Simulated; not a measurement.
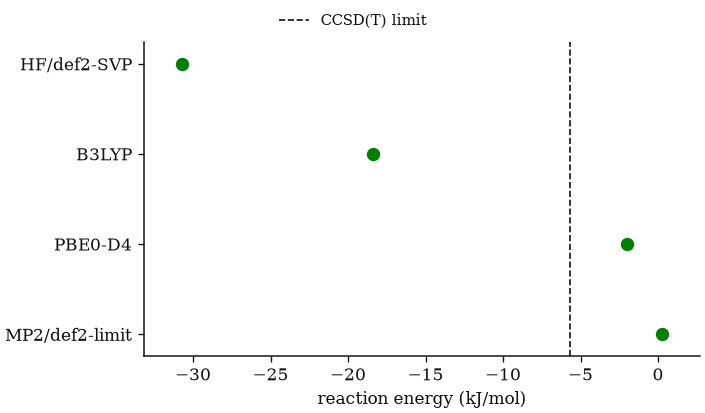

Electronic reaction energy of GeH₂S₂F₂ ([F][Ge]([F])([SH])[SH]) + HF (F) → GeHSF₃ ([F][Ge]([F])([F])[SH]) + H₂S (S) (SMILES in brackets) at several levels (functionals in def2-TZVPP unless a basis is named), isolated molecules at PBE0-D4 triple-zeta geometries, minima by their frequencies, no zero-point or thermal terms. The line is frozen-core CCSD(T) at the basis limit (MP2 extrapolated from triple and quadruple zeta, plus CCSD(T) less MP2 in a smaller set). No dispersion term is added to B3LYP. The distance of HF/def2-SVP to the limit includes basis error. The limit lies 7.9 kJ/mol from CCSD(T)/def2-TZVPP, so the line itself is uncertain by a part of that.

**Which level comes closest to the line (CCSD(T) limit), and which misses most?**

Closest PBE0-D4 (−2.0 kJ/mol), against −5.7 kJ/mol; farthest HF/def2-SVP (−30.7 kJ/mol).

**Give the values.**

```tsv
level	kJ/mol	less CCSD(T) limit
HF/def2-SVP	−30.7	−25.0
B3LYP	−18.4	−12.7
PBE0-D4	−2.0	3.7
MP2/def2-limit	0.3	5.9
CCSD(T) limit	−5.7	0.0
```

Known limits of this run: no scalar relativity up to krypton; outer-core shells are correlated without core-valence functions, which makes the correlated values less sure.
